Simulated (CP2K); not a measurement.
**AM1 run of CH5BS (BH2(SMe))**

Aim: the vertical electron affinity of CH5BS (BH2(SMe)) at AM1, from 2 runs. 

The results are computed with CP2K 2026.2.

3 further runs of the same task are left out: 1 that didn't finish, 2 set aside as unsound or not needed.

## Step 1: The structure to begin with

CH5BS: 8 atoms, total charge 0, spin state singlet. SMILES: `[H]B([H])SC`. Geometry: relaxed at GFN2-xTB.

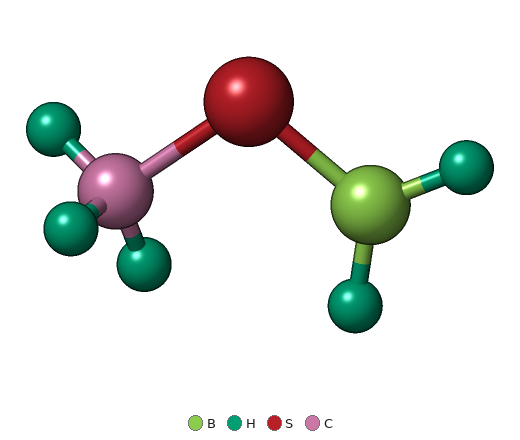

The structure, seen from a chosen angle (boron green, hydrogen teal, sulfur red, carbon pink).

## Step 2: Energy and gradient at AM1

Input file job.inp:

```
&FORCE_EVAL
    METHOD QS
    &DFT
        &QS
            METHOD AM1
            EPS_DEFAULT 1.0E-10
            &SE
                &COULOMB
                    CUTOFF [angstrom] 50
                    RC_RANGE [angstrom] 0
                &END COULOMB
                &EXCHANGE
                    CUTOFF [angstrom] 50
                    RC_RANGE [angstrom] 0
                &END EXCHANGE
            &END SE
        &END QS
        &POISSON
            PERIODIC NONE
            POISSON_SOLVER ANALYTIC
        &END POISSON
        &SCF
            SCF_GUESS ATOMIC
            EPS_SCF 1.0E-06
            MAX_SCF 40
            &OT
                MINIMIZER DIIS
                PRECONDITIONER FULL_ALL
            &END OT
            &OUTER_SCF
                EPS_SCF 1.0E-06
                MAX_SCF 10
            &END OUTER_SCF
        &END SCF
        &PRINT
            &MOMENTS
                PERIODIC F
                REFERENCE COM
                MAX_MOMENT 1
            &END MOMENTS
            &MO_CUBES
                NLUMO 3
                NHOMO -1
                WRITE_CUBE F
            &END MO_CUBES
            &HIRSHFELD OFF
            &END HIRSHFELD
        &END PRINT
    &END DFT
    &SUBSYS
        &CELL
            ABC 14.3 15.6 15.6
            PERIODIC NONE
        &END CELL
        &COORD
            B      0.504820     1.076520    -1.039970
            H      1.392850     1.121670    -0.282150
            H      0.461190     1.736030    -2.001130
            S     -0.823740    -0.020990    -0.781410
            C     -0.431520    -0.855950     0.800170
            H      0.641880    -0.891960     0.946010
            H     -0.840650    -1.858890     0.749880
            H     -0.904820    -0.306430     1.608590
        &END COORD
        &TOPOLOGY
            &CENTER_COORDINATES
            &END CENTER_COORDINATES
        &END TOPOLOGY
    &END SUBSYS
    &PRINT
        &FORCES ON
        &END FORCES
    &END PRINT
&END FORCE_EVAL

&GLOBAL
    PROJECT job
    RUN_TYPE ENERGY_FORCE
    PRINT_LEVEL MEDIUM
&END GLOBAL
```

On the command line:

```
$ OMP_NUM_THREADS=1 cp2k.psmp -i job.inp -o job.out
```

Log:

```text
CP2K| version string:                                       CP2K version 2026.2
[...]
 GLOBAL| Method name                                                        CP2K
[...]
 GLOBAL| Run type                                                   ENERGY_FORCE
[...]
                             - Atoms:                                          8
[...]
                             - Spherical basis functions:                     17
[...]
 Number of electrons:                                                         18
[...]
     1 OT DIIS     0.15E+00    0.0     0.41672722       -13.4313901755 -1.34E+01
[...]
     4 OT DIIS     0.15E+00    0.0     0.00000097       -16.9355670478 -8.84E-10
  *** SCF run converged in     4 steps ***
  Core-core repulsion energy [eV]:                            796.67174815851752
  Core Hamiltonian energy [eV]:                              -697.67206251204527
  Two-electron integral energy [eV]:                        -1119.67980282725966
  Electronic energy [eV]:                                   -1257.51196392567522
  Total energy [eV]:                                         -460.84021576715759
  Atomic reference energy [eV]:                               460.71854485912121
  Heat of formation [kcal/mol]:                                -2.80579801682615
[...]
 SE_DIPOLE| Moment [Debye]         -0.71786156       0.44844510      -1.32420061
 SE_DIPOLE| Derivative [a.u.]       0.00000000       0.00000000       0.00000000
 *** WARNING in qs_scf_post_se.F:140 :: Printing of MO cube files not ***
 *** implemented for Semi-Empirical method.                           ***
 ENERGY| Total FORCE_EVAL ( QS ) energy [hartree]            -16.935567047872386
 FORCES| Atomic forces [hartree/bohr]
 FORCES|   Atom     x               y               z               |f|
 FORCES|      1 -1.78845729E-02 -1.80242856E-02  6.66036653E-03   2.62505867E-02
 FORCES|      2  1.17682437E-02  1.55406516E-03  9.39108018E-03   1.51360188E-02
 FORCES|      3 -1.59499111E-03  8.43398411E-03 -1.28933431E-02   1.54891698E-02
 FORCES|      4  1.07572360E-02 -2.03331197E-03  1.36029648E-02   1.74611894E-02
 FORCES|      5 -6.48195911E-03  1.81452396E-02 -2.87664330E-02   3.46233040E-02
 FORCES|      6  1.87873709E-02 -4.81918839E-04  2.49592446E-03   1.89585651E-02
 FORCES|      7 -7.61140390E-03 -1.71185227E-02 -3.25162615E-03   1.90144777E-02
 FORCES|      8 -7.73992367E-03  9.52475029E-03  1.27610663E-02   1.77051433E-02
 FORCES| Sum    -5.41233725E-16  3.19189120E-16  4.02455846E-16
 FORCES| Total atomic force                                       7.46181176E-16
[...]
```

Run time: 0.89 s. Hardware: 1 thread of Arm Neoverse N1, shared host; peak memory 0.14 GiB.

## Step 3: The doublet anion, same level

Input file job.inp:

```
&GLOBAL
  PROJECT_NAME job
  RUN_TYPE ENERGY_FORCE
  PRINT_LEVEL MEDIUM
&END GLOBAL

&FORCE_EVAL
  METHOD Quickstep
  &DFT
    CHARGE -1
    MULTIPLICITY 2
    UKS T
    # Quickstep
    &QS
      METHOD AM1
      EPS_DEFAULT 1.0E-10
      &SE
        &COULOMB
          CUTOFF [angstrom] 50
          RC_RANGE [angstrom] 0
        &END COULOMB
        &EXCHANGE
          CUTOFF [angstrom] 50
          RC_RANGE [angstrom] 0
        &END EXCHANGE
      &END SE
    &END QS
    &POISSON
      PERIODIC NONE
      POISSON_SOLVER ANALYTIC
    &END POISSON
    &SCF
      SCF_GUESS ATOMIC
      EPS_SCF 1.0E-06
      MAX_SCF 40
      &OT ON
        MINIMIZER DIIS
        PRECONDITIONER FULL_SINGLE_INVERSE
      &END OT
      &OUTER_SCF
        EPS_SCF 1.0E-06
        MAX_SCF 10
      &END OUTER_SCF
    &END SCF
    &PRINT
      &MOMENTS
        PERIODIC F
        REFERENCE COM
        MAX_MOMENT 1
      &END MOMENTS
      &MO_CUBES
        NLUMO 1
        NHOMO -1
        WRITE_CUBE F
      &END MO_CUBES
      &HIRSHFELD OFF
      &END HIRSHFELD
    &END PRINT
  &END DFT
  &SUBSYS
    &CELL
      ABC [angstrom] 14.3 15.6 15.6
      PERIODIC NONE
    &END CELL
    &COORD
      B      0.504820     1.076520    -1.039970
      H      1.392850     1.121670    -0.282150
      H      0.461190     1.736030    -2.001130
      S     -0.823740    -0.020990    -0.781410
      C     -0.431520    -0.855950     0.800170
      H      0.641880    -0.891960     0.946010
      H     -0.840650    -1.858890     0.749880
      H     -0.904820    -0.306430     1.608590
    &END COORD
    &TOPOLOGY
      &CENTER_COORDINATES
      &END CENTER_COORDINATES
    &END TOPOLOGY
  &END SUBSYS
  &PRINT
    &FORCES ON
    &END FORCES
  &END PRINT
&END FORCE_EVAL
```

On the command line:

```
$ OMP_NUM_THREADS=1 cp2k.psmp -i job.inp > job.out 2>&1
```

Log:

```text
CP2K| version string:                                       CP2K version 2026.2
[...]
 GLOBAL| Method name                                                        CP2K
[...]
 GLOBAL| Run type                                                   ENERGY_FORCE
[...]
                             - Atoms:                                          8
[...]
                             - Spherical basis functions:                     17
[...]
 Number of electrons:                                                         10
[...]
     1 OT DIIS     0.80E-01    0.0     0.16183674       -13.4956183056 -1.35E+01
[...]
     5 OT DIIS     0.80E-01    0.0     0.00000083       -16.9295357541 -4.36E-10
  *** SCF run converged in     5 steps ***
  Core-core repulsion energy [eV]:                            796.67174815851752
  Core Hamiltonian energy [eV]:                              -724.14259761547055
  Two-electron integral energy [eV]:                        -1066.41049292385696
  Electronic energy [eV]:                                   -1257.34784407739903
  Total energy [eV]:                                         -460.67609591888146
  Atomic reference energy [eV]:                               460.71854485912121
  Heat of formation [kcal/mol]:                                 0.97889589437028
[...]
 SE_DIPOLE| Moment [Debye]         -0.29044919      -0.02120574      -0.23011057
 SE_DIPOLE| Derivative [a.u.]       0.00000000       0.00000000       0.00000000
 *** WARNING in qs_scf_post_se.F:140 :: Printing of MO cube files not ***
 *** implemented for Semi-Empirical method.                           ***
 ENERGY| Total FORCE_EVAL ( QS ) energy [hartree]            -16.929535754444661
 FORCES| Atomic forces [hartree/bohr]
 FORCES|   Atom     x               y               z               |f|
 FORCES|      1 -4.99609390E-02 -3.73783556E-02  2.25573276E-03   6.24365696E-02
 FORCES|      2  1.56547028E-02  5.46594063E-03  7.63397222E-03   1.82544175E-02
 FORCES|      3  8.25963492E-03  1.81533460E-02 -1.66052592E-02   2.59518819E-02
 FORCES|      4  3.38915864E-02  2.23660127E-02  1.28340040E-03   4.06266572E-02
 FORCES|      5 -1.06869072E-02 -2.53762853E-03 -3.81755735E-03   1.16285548E-02
 FORCES|      6  1.56161081E-02  1.26166863E-03 -4.59935588E-04   1.56737418E-02
 FORCES|      7 -6.21847549E-03 -1.61990801E-02 -1.26658027E-03   1.73978119E-02
 FORCES|      8 -6.55571063E-03  8.86809618E-03  1.09762270E-02   1.55594997E-02
 FORCES| Sum    -3.05311332E-16  4.44089210E-16  2.63677968E-16
 FORCES| Total atomic force                                       5.99963588E-16
[...]
```

It took 2 s on 1 thread of Arm Neoverse N1, shared host; peak memory 0.14 GiB.

## Step 4: What came out

Level: AM1.

| quantity | value |
| --- | --- |
| singlet CH5BS: total energy | -16.93557 Eh |
| singlet CH5BS: dipole moment | 1.57 D |
| singlet CH5BS: heat of formation at this unrelaxed shape | -2.8 kcal/mol |
| singlet CH5BS: largest force on an atom | 1.780 eV/Å |
| doublet anion: total energy | -16.92954 Eh |
| doublet anion: heat of formation at this unrelaxed shape | 1.0 kcal/mol |
| doublet anion: largest force on an atom | 3.211 eV/Å |
| vertical electron affinity (to the doublet anion) | -0.164 eV |

What this shows: The anion lies 0.16 eV (15.8 kJ/mol) above the neutral: the electron isn't bound at this level. The largest force (singlet CH5BS) is 1.78 eV/Å: the shape isn't a stationary point for this species at this level.
